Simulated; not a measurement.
# CCH3 on Mg(0001), hcp start, 2x2 cell: photoemission fingerprints, part 3 of 5

What would XPS and UPS show for CCH3 on Mg(0001), hcp start, 2x2 cell?

DFT, PBE, plane-wave PAW, default files, scalar-relativistic.

So far, work function, upper face (eV): step 2 (the clean face) 3.76; step 3 (relaxation) 3.84.

### Step 4. Bands by layer

This is the main run. States are solved along the surface zone's path and weighed by where they lie along the normal, since photoemission sees the top layers. The cell holds 4 small cells, so the bands are unfolded.

Input file input.yaml:

```yaml
crystal:
  lattice:
    - [6.38, 0.0, 0.0]
    - [3.19, 5.5252420761, 0.0]
    - [0.0, 0.0, 25.815]
  atoms:
    - { symbol: H, position: [0.5151859705, 0.2685726407, 0.7159729331] }
    - { symbol: H, position: [0.2162886903, 0.5151795351, 0.7159685169] }
    - { symbol: H, position: [0.2685805992, 0.216278052, 0.7159697942] }
    - { symbol: C, position: [0.3333547147, 0.3333413033, 0.6993837159] }
    - { symbol: C, position: [0.3333898167, 0.3333343527, 0.6403778622] }
    - { symbol: Mg, position: [-2.85595e-05, 1.11594e-05, 0.5898782182] }
    - { symbol: Mg, position: [0.49825488, 0.0043002132, 0.5953597522] }
    - { symbol: Mg, position: [0.0043021337, 0.4974291427, 0.5953641964] }
    - { symbol: Mg, position: [0.4974254314, 0.4982951651, 0.5953562668] }
    - { symbol: Mg, position: [0.8327496112, 0.334226569, 0.4921873046] }
    - { symbol: Mg, position: [0.3333284825, 0.3333366894, 0.4894569242] }
    - { symbol: Mg, position: [0.8330184873, 0.8327538598, 0.4921879002] }
    - { symbol: Mg, position: [0.3342120751, 0.8330314477, 0.492187024] }
    - { symbol: Mg, position: [0.0, 0.0, 0.391051714] }
    - { symbol: Mg, position: [0.5, 0.0, 0.391051714] }
    - { symbol: Mg, position: [0.0, 0.5, 0.391051714] }
    - { symbol: Mg, position: [0.5, 0.5, 0.391051714] }
    - { symbol: Mg, position: [0.833333333, 0.333333333, 0.290528762] }
    - { symbol: Mg, position: [0.333333333, 0.333333333, 0.290528762] }
    - { symbol: Mg, position: [0.833333333, 0.833333333, 0.290528762] }
    - { symbol: Mg, position: [0.333333333, 0.833333333, 0.290528762] }
kpoints:
  mp_grid: { grid: [6, 6, 1] }
scf:
  occupations: { method: fermi_dirac, width: 0.05 }
  n_extra_bands: 26
hamiltonian:
  xc: pbe
  pseudopotentials: { kind: paw }
output:
  forces: true
  write_potential: true
  volumetric_format: []
  dos:
    projected:
      site_lists:
        adsorbate: [0, 1, 2, 3, 4]
        layer_1: [5, 6, 7, 8]
        layer_2: [9, 10, 11, 12]
        layer_3: [13, 14, 15, 16]
        other_layers: [17, 18, 19, 20]
    de: 0.05
    e_range: [-30, 12]
    method: { smearing: { sigma: 0.15, scheme: gaussian } }
  eigenstates:
    kpoints:
      - [0.33333333, -0.33333333, 0.0]
      - [0.25, -0.375, 0.0]
      - [0.16666667, -0.41666667, 0.0]
      - [0.08333333, -0.45833333, 0.0]
      - [0.0, 0.5, 0.0]
      - [-0.08333333, 0.45833333, 0.0]
      # [... 29 more points ...]
      - [0.25, 0.5, 0.0]
      - [0.29166667, -0.41666667, 0.0]
    e_range: [-8.0, 4.0]
    unfold:
      supercell_matrix: [[2, 0, 0], [0, 2, 0], [0, 0, 1]]
      layers:
        axis: 3
        edges: [0.13558, 0.385629, 0.405147, 0.601355, 0.617869, 0.87092]
efield:
  axis: 3
  dipole_correction: true
```

On the command line:

```
$ dft run input.yaml --threads 8 --pin off --max-ram 20480MiB --backend cpu --events-out ev --progress --plain --runs-dir out
```

Numbers of over 12 decimals in the logs are rounded to 6 here.

The log of the run:

```text
[...]
Crystal: 21 atoms, lattice volume = 910.006 Å³
Basis set: ecut = 420 eV, 17871 PW (Γ), exchange–correlation on 90×90×360 points (8 copies of the dense FFT grid, shifted against one another)
Bands: 112, of which v1, the nominal top of the filled ones, is band 86 counted from 1 (85 counted from 0)
Symmetry: 1 space group operations
[...]
k-points: 20 of 36 (time reversal used)
[...]
SCF iter   1: F=—  HF=-31326.709638 eV  |F-HF|=—  |Δ(HF+E_count)|=         —  Δρ=2.47e-3  dr2=4.77e-1  ethr=1.77e-3  p=0.011 e·Å  D=2.18e-3 V/Å  ΔV_dip=-0.06 eV  dr2_dipole=2.20e-1  V_vac-E_F(+/−)=3.81/3.87 eV  ⟨swp⟩=12.2  Hψ=11619  notcnv=0  defer=170
[...]
SCF iter   7: F=-31326.689237 eV  HF=-31326.689237 eV  |F-HF|=5.46e-8  |Δ(HF+E_count)|=   9.97e-7  Δρ=1.78e-6  dr2=5.23e-8  ethr=5.85e-11  p=-0.016 e·Å  D=-3.26e-3 V/Å  ΔV_dip=0.08 eV  dr2_dipole=5.10e-11  V_vac-E_F(+/−)=3.84/3.75 eV  ⟨swp⟩=22.8  Hψ=18894  notcnv=0
SCF 1 converged in 7 iterations: F = -31326.689237 eV  dr2 = 5.23e-8
[...]
efield: sawtooth ramp at fractional position 0.9533 (kept from the solve that this one continues, or follows in the run), width 0.1000; the density the first Hamiltonian is built on has a dipole p = -0.016 e·Å; the dipole correction subtracts the counter field D = -3.26e-3 V/Å, which shifts the + side's vacuum level by +0.08 eV against the − side's; the planar-averaged density in the ramp window peaks in size at 9.8e-6 e/Å³
[...]
SCF converged after 7 iterations
Free energy (F): -31326.689237 eV
[...]
Internal energy: -31326.624019 eV  (E = F + TS)
E sigma→0 (E₀):  -31326.656628 eV
Entropy (-TS):   -0.065219 eV (-3.106 meV/atom)
Fermi energy:    0.287655 eV
Dipole field:    D = -0.003260 V/Å  (p = -0.016395 e·Å, saw-weighted, corrected)
Work function:   Φ+ = 3.8350 eV   Φ− = 3.7508 eV
[...]
--- Forces (eV/Å), atoms counted from 1 ---
  atom   1  H     -0.02598321     0.00672410    -0.00702686
  atom   2  H      0.00709368    -0.02566863    -0.00699879
  atom   3  H      0.01870512     0.01915362    -0.00721870
  atom   4  C      0.00046335    -0.00020386     0.02146452
  atom   5  C     -0.00120200     0.00008881    -0.00339733
  atom   6  Mg     0.00002150    -0.00000794    -0.00040478
  atom   7  Mg     0.00007345     0.00109851     0.00137330
  atom   8  Mg     0.00145778    -0.00073019     0.00154631
  atom   9  Mg    -0.00057835    -0.00049662     0.00124446
  atom  10  Mg     0.00002178     0.00000020    -0.00004773
  atom  11  Mg     0.00000818    -0.00000079    -0.00018038
  atom  12  Mg    -0.00001283     0.00002035    -0.00005595
  atom  13  Mg    -0.00001578    -0.00001578    -0.00005677
  atom  14  Mg    -0.00003548     0.00000909     0.12341761
  atom  15  Mg     0.00032401    -0.05255848     0.01431614
  atom  16  Mg    -0.04569105     0.02601462     0.01432629
  atom  17  Mg     0.04535413     0.02656896     0.01429741
  atom  18  Mg     0.00009328    -0.00768284    -0.04408188
  atom  19  Mg    -0.00000112    -0.00000028    -0.03429985
  atom  20  Mg     0.00660384     0.00393182    -0.04407922
  atom  21  Mg    -0.00670230     0.00375435    -0.04408220
  max |Σ_I F_I| component: 5.56e-5 eV/Å
--- Band table (eV; the first three rows and the last of 20) ---
  k-point 0: bands = [... 82 lower, -0.7138, -0.7138, -0.6155, -0.3801, -0.3799, 0.0762, 0.5963, 0.6563, ... 22 higher]
  k-point 1: bands = [... 82 lower, -0.5573, -0.4524, -0.2646, -0.1127, 0.0357, 0.4830, 0.6392, 0.8082, ... 22 higher]
  k-point 2: bands = [... 82 lower, -0.3768, 0.1359, 0.2004, 0.4151, 0.4755, 0.8676, 1.3693, 1.4327, ... 22 higher]
  k-point 19: bands = [... 82 lower, -0.0507, -0.0166, 0.1496, 0.6886, 0.9684, 1.2483, 1.8856, 1.9374, ... 22 higher]
```

The job ended after 1.8 min (8 threads of Arm Neoverse V2, shared host; peak memory 5.6 GiB; 14 min of CPU time).

Numbers from this step:

| Quantity | Value |
| --- | --- |
| Fermi energy | 0.2877 eV |
| share of occupied states in no projected shell | 0.1877 of the occupied states in the window |
| DOS at the Fermi level | 8.601 states/eV/cell |

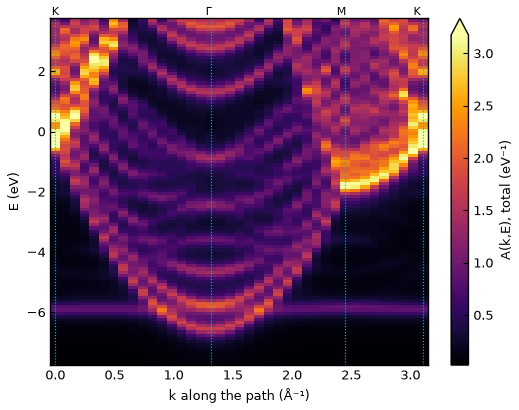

A(k,E), total over k along the path and E. Zero: Fermi level.

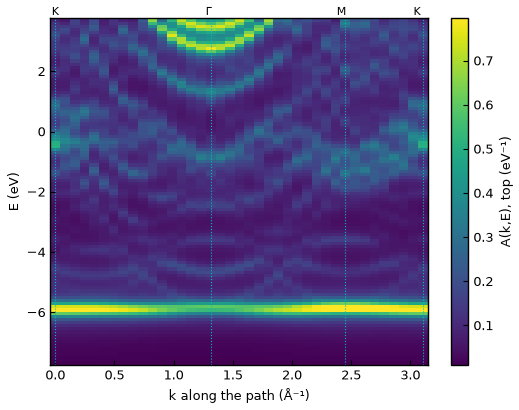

A(k,E), top over k along the path and E. Zero: Fermi level.

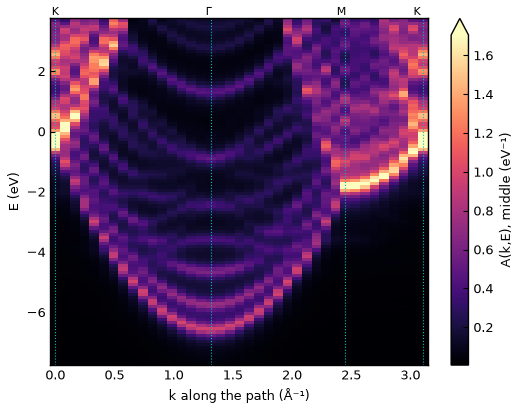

A(k,E), middle over k along the path and E. Zero: Fermi level.

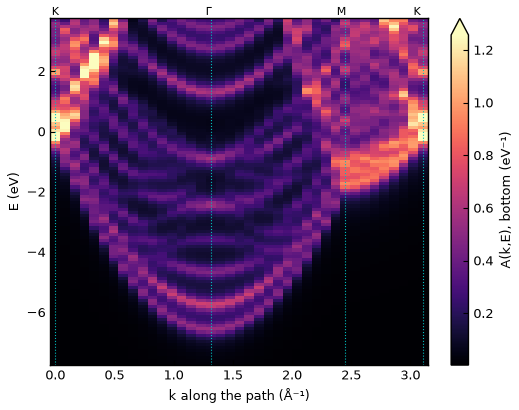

A(k,E), bottom over k along the path and E. Zero: Fermi level.

Peaks of A(k,E) at the labelled points: for each region the eleven nearest the zero at most, each over 6 % of that point's highest, less those above the energy where the solved bands run out; weight and spread sum the levels within three half widths or 0.3 eV, so near peaks share levels. Peaks of the spectral function, the first 40 of 108 rows:

| point | weight on | E (eV) | A (1/eV) | weight near the peak | rms spread of levels (eV) |
| --- | --- | --- | --- | --- | --- |
| K | total | -5.9 | 0.885 | 0.542 | 0.007 |
| K | total | -2.02 | 0.292 | 0.091 | 0 |
| K | total | -1.34 | 0.544 | 0.156 | 0.005 |
| K | total | -0.16 | 4.582 | 3.938 | 0.16 |
| K | total | 0.48 | 3.578 | 3.305 | 0.327 |
| K | total | 1.98 | 2.721 | 2.204 | 0.258 |
| K | total | 2.56 | 2.366 | 2.253 | 0.307 |
| K | total | 3.2 | 1.427 | 1.994 | 0.375 |
| K | total | 3.54 | 1.498 | 1.186 | 0.177 |
| K | top | -5.04 | 0.122 | 0.106 | 0.224 |
| K | top | -4.56 | 0.148 | 0.118 | 0.269 |
| K | top | -3.58 | 0.081 | 0.043 | 0.208 |
| K | top | -2.94 | 0.057 | 0.022 | 0.001 |
| K | top | -2.02 | 0.092 | 0.037 | 0 |
| K | top | -1.38 | 0.212 | 0.109 | 0.005 |
| K | top | -0.44 | 0.529 | 0.424 | 0.165 |
| K | top | 0.88 | 0.302 | 0.232 | 0.163 |
| K | top | 1.96 | 0.137 | 0.084 | 0.224 |
| K | top | 2.82 | 0.146 | 0.174 | 0.253 |
| K | top | 3.2 | 0.201 | 0.205 | 0.288 |
| K | middle | -0.4 | 2.249 | 1.994 | 0.162 |
| K | middle | 0.52 | 1.502 | 1.414 | 0.338 |
| K | middle | 1.98 | 1.353 | 1.261 | 0.271 |
| K | middle | 2.54 | 1.427 | 1.657 | 0.327 |
| K | middle | 3.2 | 0.663 | 0.908 | 0.375 |
| K | middle | 3.54 | 0.668 | 0.513 | 0.177 |
| K | bottom | -0.14 | 1.659 | 1.742 | 0.318 |
| K | bottom | 0.46 | 1.742 | 1.44 | 0.294 |
| K | bottom | 1.98 | 1.063 | 0.715 | 0.203 |
| K | bottom | 2.62 | 0.689 | 0.56 | 0.262 |
| K | bottom | 3.22 | 0.455 | 0.708 | 0.393 |
| K | bottom | 3.56 | 0.532 | 0.408 | 0.174 |
| Γ | total | -6.56 | 1.717 | 0.985 | 0 |
| Γ | total | -5.78 | 2.114 | 1.285 | 0.042 |
| Γ | total | -4.66 | 1.409 | 0.805 | 0 |
| Γ | total | -3.6 | 0.958 | 0.528 | 0 |
| Γ | total | -2.42 | 1.286 | 0.783 | 0.107 |
| Γ | total | -0.9 | 1.467 | 0.992 | 0.148 |
| Γ | total | 1.32 | 1.548 | 1.04 | 0.09 |
| Γ | total | 2.76 | 1.69 | 0.996 | 0.081 |

The DOS has structure finer than the step of the table below, so its rows give means over 2 eV, whole bins alone (the curve runs from -15.9 to 4.42 eV). Peaks (eV: height): total -5.9: 14.9, 1.1: 11.3, 3.9: 15.6, 4.3: 16.4; Mg 3s -3.9: 5.49, -3.0: 5.44, -2.5: 5.76, -1.5: 5.50; Mg 3p* -0.2: 5.84, 1.1: 7.60, 3.9: 14.0, 4.3: 14.8; C 2p -9.1: 2.09, -5.9: 9.06, -4.4: 1.50, -1.0: 1.67; H 1s -14.0: 1.73, -9.1: 0.845, -5.9: 4.39.

* holds the states left over by the projection beside any projected weight of its own. Table of DOS by E, zero at the Fermi level; means over each step; values in states/eV/cell:

```csv
E (eV),total,Mg 3s,Mg 3p*,C 2p,H 1s,C 2s
-14,1.00,0.0172,2.0e-5,0.0661,0.261,0.643
-12,0,0,0,0,0,0
-10,0.745,0.0651,0.00971,0.215,0.0871,0.368
-8,0.255,0.0223,0.00332,0.0738,0.0299,0.126
-6,3.75,1.65,0.0520,1.41,0.641,0.00271
-4,4.82,3.86,0.227,0.620,0.0567,0.0552
-2,6.54,4.40,1.42,0.592,0.0681,0.0596
0,7.97,2.30,4.59,0.933,0.106,0.0440
2,9.41,1.69,7.40,0.174,0.0885,0.0635
```

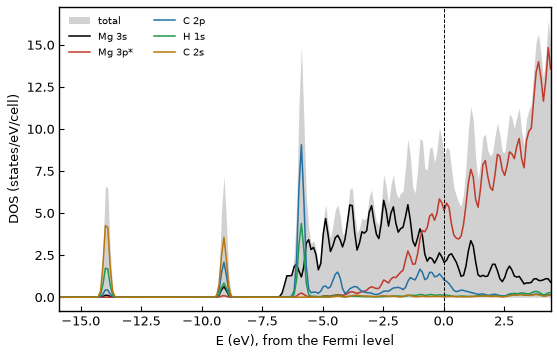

DOS against E.

This run's widths, added to any smearing of the DOS itself: Gaussian 0.1 eV, Lorentzian 0.1 eV plus 0.05 an eV of depth. The intensity by binding energy, zero at the Fermi level; values in % of the maximum within 13 eV:

```csv
binding energy (eV),21.2 eV,150 eV,1486.7 eV,5414.7 eV,9251.7 eV
0,15.0,25.0,30.3,27.9,27.5
2,15.1,38.2,95.0,94.6,94.6
4,14.8,32.5,81.3,81.8,81.9
6,85.4,72.3,37.7,35.3,35.1
8,2.86,8.95,6.23,4.13,3.73
10,2.54,11.3,7.12,4.13,3.55
12,-,5.04,3.28,1.87,1.60
14,-,83.5,51.8,27.2,22.4
```

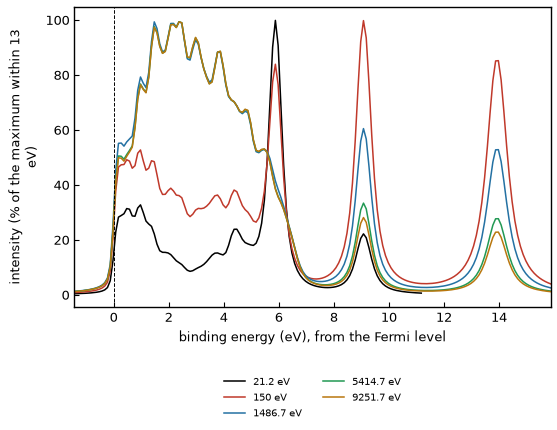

Intensity against binding energy.

Maxima picked by a test of local sharpness, so broad peaks and shoulders can be missing; peaks within 0.45 eV of a curve's cut are left out. Valence peaks, by row, the first 40 of 49 rows:

| photon energy (eV) | binding energy (eV) | height (% of the maximum within 13 eV) | main shell | its share (%) |
| --- | --- | --- | --- | --- |
| 21.2 | 9.1 | 22.25 | C 2p | 55.9 |
| 21.2 | 5.9 | 100 | C 2p | 70.72 |
| 21.2 | 4.4 | 24.19 | C 2p | 84.53 |
| 21.2 | 3.75 | 15.33 | C 2p | 76 |
| 21.2 | 0.95 | 33.06 | C 2p | 85.83 |
| 21.2 | 0.5 | 31.79 | C 2p | 86.75 |
| 150 | 13.95 | 86.18 | C 2s | 94.86 |
| 150 | 9.1 | 100 | C 2s | 85.31 |
| 150 | 5.85 | 84.04 | C 2p | 77.94 |
| 150 | 4.4 | 38.35 | C 2p | 49.49 |
| 150 | 3.75 | 36.48 | Mg 3s | 48.76 |
| 150 | 2.05 | 38.84 | Mg 3s | 53.42 |
| 150 | 1.4 | 49.34 | Mg 3s | 38.18 |
| 150 | 0.95 | 53.26 | C 2p | 49.44 |
| 150 | 0.5 | 49.54 | C 2p | 51.67 |
| 150 | 0.25 | 47.55 | C 2p | 48.84 |
| 1487 | 13.95 | 53.44 | C 2s | 97.82 |
| 1487 | 9.1 | 60.63 | C 2s | 89.98 |
| 1487 | 5.5 | 52.99 | Mg 3s | 95.61 |
| 1487 | 4.8 | 67.08 | Mg 3s | 97.02 |
| 1487 | 3.8 | 89.16 | Mg 3s | 94.49 |
| 1487 | 3 | 93.11 | Mg 3s | 95.86 |
| 1487 | 2.4 | 100 | Mg 3s | 94.86 |
| 1487 | 2.1 | 99.47 | Mg 3s | 94.82 |
| 1487 | 1.5 | 99.88 | Mg 3s | 92.19 |
| 1487 | 1 | 79.38 | Mg 3s | 91.12 |
| 1487 | 0.2 | 56.05 | Mg 3s | 84.92 |
| 5415 | 13.95 | 28.04 | C 2s | 96.84 |
| 5415 | 9.1 | 33.46 | C 2s | 84.69 |
| 5415 | 5.45 | 53.11 | Mg 3s | 98.83 |
| 5415 | 4.8 | 67.72 | Mg 3s | 98.92 |
| 5415 | 3.85 | 89.36 | Mg 3s | 97.68 |
| 5415 | 3 | 93.83 | Mg 3s | 98.15 |
| 5415 | 2.4 | 100 | Mg 3s | 97.72 |
| 5415 | 2.1 | 99.07 | Mg 3s | 97.8 |
| 5415 | 1.5 | 98.18 | Mg 3s | 96.79 |
| 5415 | 1 | 76.96 | Mg 3s | 96.95 |
| 5415 | 0.2 | 51.34 | Mg 3s | 94.88 |
| 9252 | 13.95 | 23.11 | C 2s | 96.34 |
| 9252 | 9.1 | 28.2 | C 2s | 82.39 |

The planar mean, electrostatic potential oscillates, so the rows of the table below give means over windows of 2.72 Å about each position, cut where the curve ends. Its maxima inside the range that stand out by 2 % of the span (Å: eV): 8.7: 0.927, 11.3: 0.949, 14.1: 1.06, 17.4: 2.88. Its minima: 7.5: -11.8, 10.0: -11.7, 12.6: -11.7, 15.3: -11.6, 18.4: 0.172.

From the Fermi level. Table of planar mean, electrostatic potential by z; means over each step:

| z (Å) | planar mean, electrostatic potential (eV) |
| --- | --- |
| 1.36 | 3.76 |
| 4.08 | 3.69 |
| 6.80 | -3.09 |
| 9.52 | -4.01 |
| 12.24 | -3.95 |
| 14.96 | -4.00 |
| 17.68 | 1.35 |
| 20.40 | 3.77 |
| 23.12 | 3.84 |

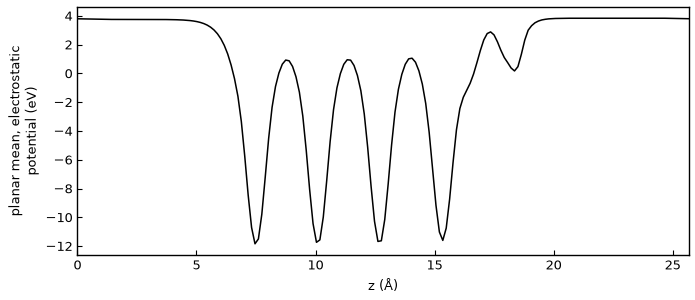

Planar mean, electrostatic potential against z.

The intensity has structure finer than the step of the table below, so its rows give means over 2 eV, whole bins alone (the curve runs from -15.9 to 1.43 eV). Peaks (eV: height): C K -9.1: 19.3, -5.9: 99.8, -0.8: 57.5; C K, E along x -5.9: 141, -0.8: 83.1; C K, E along y -5.9: 141, -0.8: 83.1; C K, E along z -9.1: 55.4, -4.5: 94.8; Mg L2,3 -2.3: 100.0.

Shapes are the site's partial DOS without matrix elements, which overweights lines from ligand s bands. Table of intensity by emission energy less the core level's binding energy, zero at the Fermi level; means over each step; values in % of the unpolarised maximum:

| emission energy less the core level's binding energy (eV) | C K | C K, E along x | C K, E along y | C K, E along z | Mg L2,3 |
| --- | --- | --- | --- | --- | --- |
| -14 | 2.56 | 0.198 | 0.198 | 7.27 | 0.426 |
| -12 | 0.945 | 0.346 | 0.346 | 2.14 | 0.286 |
| -10 | 7.63 | 0.776 | 0.776 | 21.3 | 1.42 |
| -8 | 8.59 | 4.02 | 4.03 | 17.7 | 2.72 |
| -6 | 59.8 | 79.0 | 79.0 | 21.5 | 36.2 |
| -4 | 29.7 | 9.84 | 9.84 | 69.5 | 79.9 |
| -2 | 29.5 | 36.8 | 36.8 | 14.7 | 93.9 |
| 0 | 30.4 | 43.1 | 43.1 | 3.07 | 30.7 |

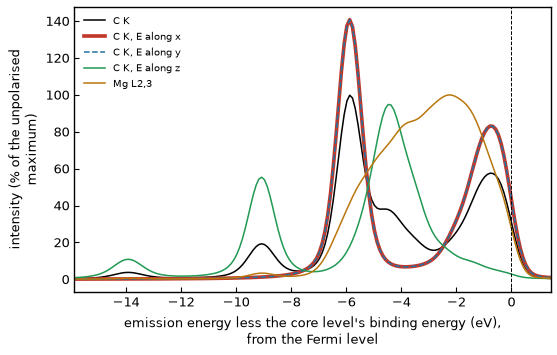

Intensity, plotted against emission energy less the core level's binding energy.

Window up to 4.4 eV. Shell moments, by row:

```
element  shell  occupied states an atom  centre of occupied part (eV)  rms width of occupied part (eV)  centre up to the window's top (eV)  rms width up to the window's top (eV)
      H     1s                   0.8084                        -7.295                            3.964                              -5.239                                  5.438
      C     2s                    1.278                        -10.79                            3.734                              -9.163                                  5.638
      C     2p                    3.635                        -4.318                            2.877                              -3.543                                  3.365
     Mg     3s                    1.414                        -3.127                            1.778                              -1.962                                  2.692
     Mg    3p*                   0.5044                        -1.179                            1.179                               1.962                                  1.942
```

Shapes are the site's partial DOS without matrix elements, which overweights lines from ligand s bands. Emission peaks, by row:

| line | energy (eV) | height (%) |
| --- | --- | --- |
| C K | -9.05 | 19.26 |
| C K | -5.85 | 100 |
| C K | -0.75 | 57.6 |
| C K, E along x | -5.9 | 140.8 |
| C K, E along x | -0.75 | 83.21 |
| C K, E along y | -5.9 | 140.8 |
| C K, E along y | -0.75 | 83.21 |
| C K, E along z | -13.9 | 10.86 |
| C K, E along z | -9.1 | 55.39 |
| C K, E along z | -4.45 | 95.01 |
| Mg L2,3 | -2.25 | 100 |

Recipe: projected DOS times atomic cross section and asymmetry factor (linear light, 30° from the polarisation), occupied states only, Fermi edge at 300 K, a Lorentzian width of 0.1 eV growing by 0.05 eV per eV of binding energy, and a resolution of 0.1 eV. Each atom is damped by exp[−depth/(λ cos θ)], θ = 45° from the normal, λ from the universal curve. Curves are cut 10 eV under the photon energy, above any shell that the free atom's threshold puts out of reach, or at the lower edge of the window: 11.2 eV at 21.2 eV, 15.9 eV at 150 eV, 15.9 eV at 1486.7 eV, 15.9 eV at 5414.7 eV and 15.9 eV at 9251.7 eV. A star in tables and legends marks shells that hold the states left over by the projection (18.8 % of the filled ones), a stand-in for orbitals that the files don't project on. Matrix elements of the solid and inelastic losses aren't modelled, nor non-dipole terms, which matter above 3 keV.

Share of each shell in the spectrum's area (%), by photon energy:

```csv
shell,21.2 eV,150 eV,1486.7 eV,5414.7 eV,9251.7 eV
H 1s,16.7,2.8,0.2,0.1,0.0
C 2s,3.5,44.8,22.7,13.2,11.1
C 2p,74.1,28.8,1.1,0.2,0.1
Mg 3s,5.5,20.5,74.7,86.2,88.6
Mg 3p*,0.3,3.1,1.3,0.3,0.2
```

[end of part 3 of 5]

[Logs are printed without paths, hosts, clocks, repeated set-up lines and the standing remarks that a program may print on its own settings, such as how far it seeks lower states.]

[Hosts, paths, dates, database ids (printed as entryN), source tags and the programs' standing remarks are cut or masked in the printed files.]

[Maps of the electrostatic potential energy from the program leave out the sawtooth potential of an applied field or a dipole correction, so their vacuum need not be flat; work functions include it.]
